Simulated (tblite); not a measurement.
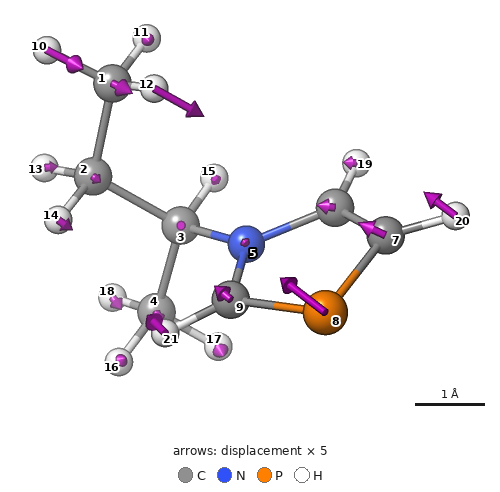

This is a relaxation of C$_{7}$H$_{12}$NP. The starting structure is drawn; purple arrows show the displacements, 5 times their true length. The two geometries are superimposed by the best rigid fit.

The picture is a ball-and-stick view, seen at a tilt.

Theory: tblite, GFN2-xTB geometry optimisation, gas phase. 

> What happened in the run?

The largest move after the best rigid fit is that of the P atom, 0.21 Å. Largest moves by element: P 0.21 Å, H 0.18 Å, C 0.09 Å, N 0.02 Å. Among the contacts that change: C–P 1.846 → 1.715 Å, C–P 1.852 → 1.758 Å, C–N 1.396 → 1.353 Å, C–C 1.395 → 1.362 Å. Among the angles between lasting bonds that change: P–C–H 118.4° → 124.3°, C–P–C 82.8° → 88.1°, P–C–H 121.6° → 126.2°. After 63 geometry steps the energy has fallen by 56.8 kJ/mol.

Run time: the GFN2-xTB geometry optimisation behind this (21 atoms in its input) took 0.38 s (wall time) on one thread of Arm Neoverse V2, with a peak memory of 0.24 GiB. The host was shared with other jobs.
